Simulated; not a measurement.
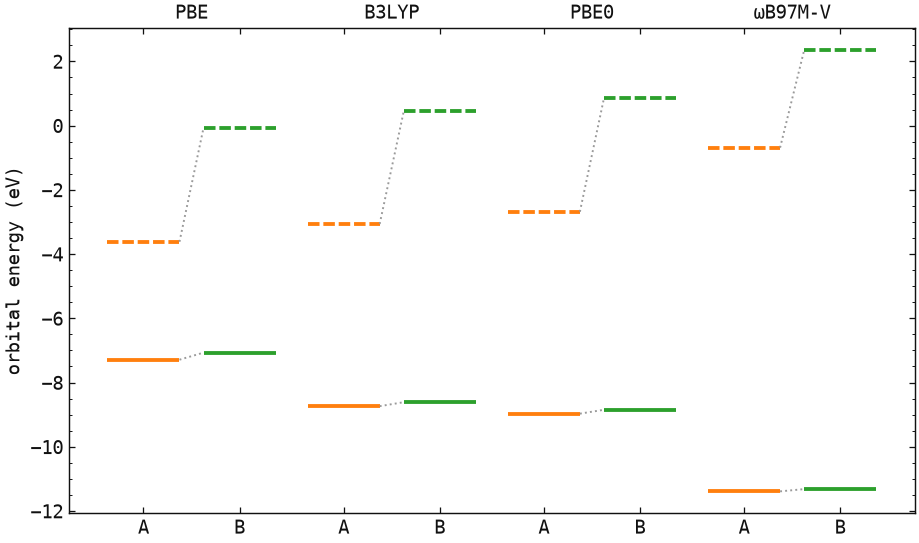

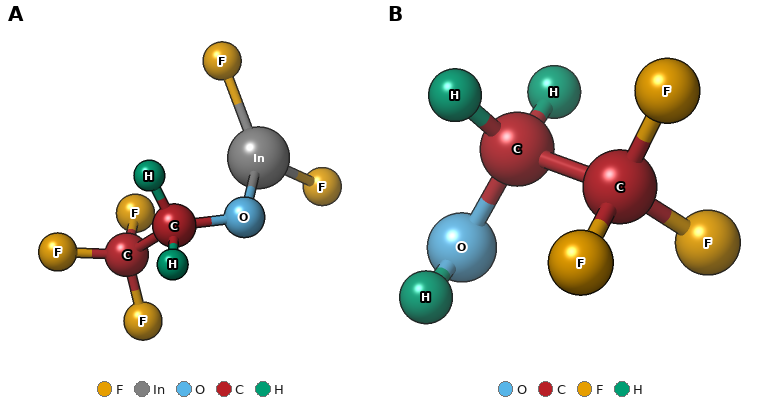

One change: A, C₂H₂F₅InO (SMILES [F][In]([F])[O]CC(F)(F)F), becomes B, C₂H₃F₃O (SMILES OCC(F)(F)F). InF₂ (bound through In) on O is replaced by H. HOMO (solid) and LUMO (dashed) computed in def2-TZVPP at PBE0-D4/def2-TZVP geometries, both minima by their frequencies, gas phase. Empty levels above zero depend strongly on the basis.

> What does the change do to HOMO and LUMO?

PBE: the HOMO rises by 0.22 eV, the LUMO rises by 3.55 eV, and the separation goes from 3.67 to 7.00 eV. B3LYP: the HOMO rises by 0.12 eV, the LUMO rises by 3.51 eV, and the separation goes from 5.67 to 9.06 eV. PBE0: the HOMO rises by 0.12 eV, the LUMO rises by 3.53 eV, and the separation goes from 6.29 to 9.70 eV. ωB97M-V: the HOMO rises by 0.07 eV, the LUMO rises by 3.03 eV, and the separation goes from 10.70 to 13.66 eV.

> Do the functionals agree on the effect?

They agree on the direction for both levels; the HOMO shift lies between 0.07 and 0.22 eV and the LUMO shift between 3.03 and 3.55 eV, while the separations themselves differ by up to 7.0 eV between functionals.

Known limits of this run: core potentials past krypton; spin-orbit coupling is left out, and with In it can shift these values; one conformer of each flexible molecule.
